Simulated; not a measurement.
A series of calculations on BH3OF

## 1. Relaxation

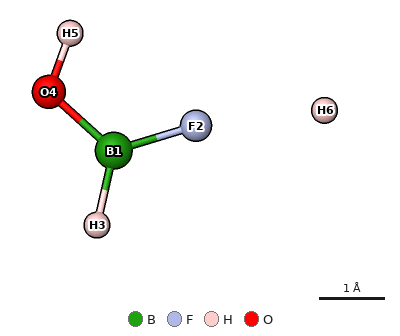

Starting structure of BH3OF (multiplicity 2). The picture is a ball-and-stick view, seen at a tilt.

The run was meant to prepare an end point of a later path (reaction) calculation, from a guessed geometry; whether the relaxed structure still is that end point isn't judged here.

The calculation used an electronic-structure code, UKS B3LYP/6-31G*.

The input:
```yaml
crystal:
  periodic: [false, false, false]
  atoms:
    - { symbol: B, position_ang: [0.01515, -0.084086, -0.109469] }
    - { symbol: F, position_ang: [-0.039759, -0.264455, 1.2086] }
    - { symbol: H, position_ang: [1.033139, 0.253154, -0.62303] }
    - { symbol: O, position_ang: [-1.080888, -0.282008, -0.87281] }
    - { symbol: H, position_ang: [-1.851991, -0.554865, -0.348892] }
    - { symbol: H, position_ang: [0.002949, 0.08556, 3.309101] }
magnetization:
  spin_polarized: true
  initial_magnetization: 1
basis:
  gaussian: { orbitals: "6-31G*" }
hamiltonian:
  xc: b3lyp
relax:
  f_tol: 0.03
  max_steps: 50
```

Command:
```bash
dft run input.yaml --threads 1 --pin off --max-ram 2048MiB --backend cpu --events-out ev --progress --plain --runs-dir out
```

Where does the relaxation end?

The largest move after the best rigid fit is that of H6, 0.62 Å. By element the largest moves are H 0.62 Å, F 0.19 Å, B 0.13 Å, O 0.12 Å. Among the contacts that change: B1–F2 1.331 → 1.338 Å. Over 7 accepted moves (8 points after the start) the energy falls by 7.05 kJ/mol. The largest force component goes from 0.34 to 0.011 eV/Å. The line search rejected the trial step at point 3 of the run, counted from 0. Cost: 15 s on 1 thread of Arm Neoverse V2 (shared host), peak memory 0.13 GiB.

The structure at the end:

```xyz
6

B     0.0082   -0.1065   -0.2382
F    -0.0106   -0.3879    1.0693
H     1.0134    0.2714   -0.7503
O    -1.1091   -0.2495   -0.9840
H    -1.8611   -0.5631   -0.4556
H     0.0379    0.1889    3.9223
```

The end point in the same view:

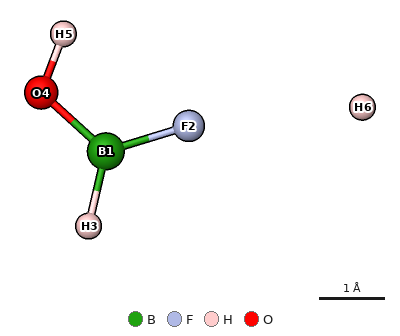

## 2. Relaxation

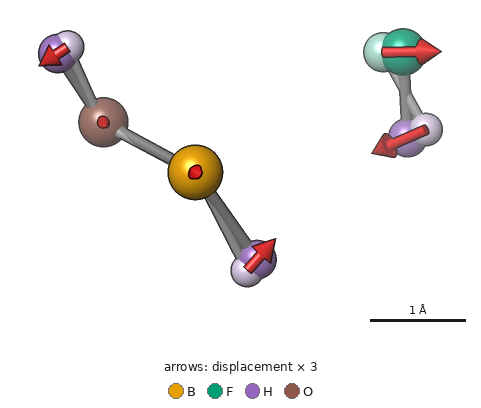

This is a relaxation of BH3OF (multiplicity 2). The starting structure is drawn faded, the final one solid; red arrows show the displacements, 3 times their true length. The two geometries are superimposed by the best rigid fit.

The picture is a ball-and-stick view, seen at a tilt.

The run was meant to prepare an end point of a later path (reaction) calculation, from a guessed geometry; whether the relaxed structure still is that end point isn't judged here.

The calculation used UKS B3LYP/6-31G*.

Input
```yaml
crystal:
  periodic: [false, false, false]
  atoms:
    - { symbol: B, position_ang: [0.014856, -0.453663, -0.251749] }
    - { symbol: F, position_ang: [-0.3584, -0.171046, 2.225377] }
    - { symbol: H, position_ang: [0.9275, 0.33052, -0.166096] }
    - { symbol: O, position_ang: [-1.165872, -0.024585, -0.730873] }
    - { symbol: H, position_ang: [-1.838017, -0.721203, -0.771113] }
    - { symbol: H, position_ang: [0.498533, 0.193277, 2.257954] }
magnetization:
  spin_polarized: true
  initial_magnetization: 1
basis:
  gaussian: { orbitals: "6-31G*" }
hamiltonian:
  xc: b3lyp
relax:
  f_tol: 0.03
  max_steps: 50
```

Launched with:
```bash
dft run input.yaml --threads 1 --pin off --max-ram 2048MiB --backend cpu --events-out ev --progress --plain --runs-dir out
```

What did the optimiser do to the structure, and how much energy did it gain?

Answer. H6 moves most after the best rigid fit: 0.24 Å. By element the largest moves are H 0.24 Å, F 0.23 Å, B 0.05 Å, O 0.04 Å. Some distances before and after: F2–H6 0.932 → 0.936 Å. Over 10 accepted moves (14 points after the start) the energy falls by 1.02 kJ/mol. The largest force component goes from 0.24 to 0.013 eV/Å. The line search rejected the trial steps at points 2, 5, 9, 11 of the run, counted from 0. The forces were under the threshold at step 10 (counted from 0), but the run went on from there.

Limits of the set-up: the start holds two separate molecules, 2.5 Å apart at their closest, whose relative position is a soft coordinate and is computed without a dispersion correction.

## 3. Path

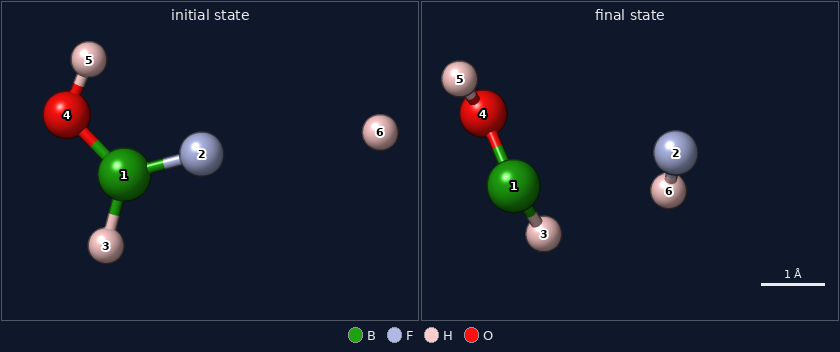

The two relaxed end points of a path for BH3OF (multiplicity 2), made up at the start of BH2OF and H. Style: ball-and-stick. Shown at a tilt.

These are results of UKS B3LYP/6-31G*, not measurements.

Run with 5 movable images; climbing image; force threshold 0.05 eV/Å; iteration limit 60.

Start:
```xyz
6

B     0.0081   -0.1062   -0.2382
F    -0.0105   -0.3882    1.0691
H     1.0133    0.2718   -0.7502
O    -1.1092   -0.2488   -0.9839
H    -1.8613   -0.5626   -0.4557
H     0.0382    0.1872    3.9224
```

End:
```xyz
6

B     0.0272   -0.3688   -0.3122
F    -0.1974   -0.5036    2.3518
H     0.8371    0.4543    0.0391
O    -1.1933    0.0478   -0.6831
H    -1.7780   -0.6732   -0.9617
H     0.3831    0.1968    2.1296
```

**What barrier does the band find between them, and by what path?**

The energy climbs by 230.4 kJ/mol to image 3 and then falls by 60.7 kJ/mol, so the end point sits at +169.7 kJ/mol. Breaking: B1–F2 (1.34 → 1.64 at the top → 2.68 Å). Forming: F2–H6 (2.91 → 1.08 at the top → 0.94 Å). The band converged in 18 iterations, with a climbing image at the top. At the top, the vibrational analysis gives one imaginary mode (1313i cm⁻¹), as a transition state must have.

Energies of the converged images:

```csv
image,path (Å),E (kJ/mol)
0,0.00,0.0
1,0.83,-0.2
2,1.67,5.4
3,2.51,230.4
4,3.09,171.8
5,3.68,169.3
6,4.26,169.7
```

The geometry at the top of the path:

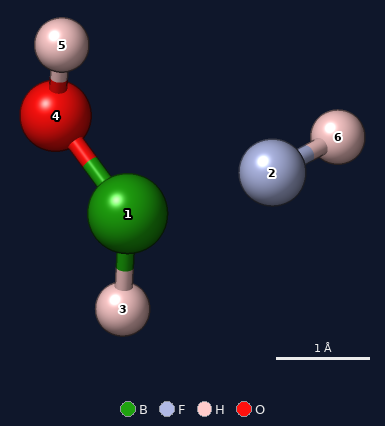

Limits of the set-up: the start holds two separate molecules, 2.9 Å apart at their closest, whose relative position is a soft coordinate and is computed without a dispersion correction.

Cost: 2.4 min on 1 thread of Arm Neoverse V2, on a shared host, peak memory 0.12 GiB.
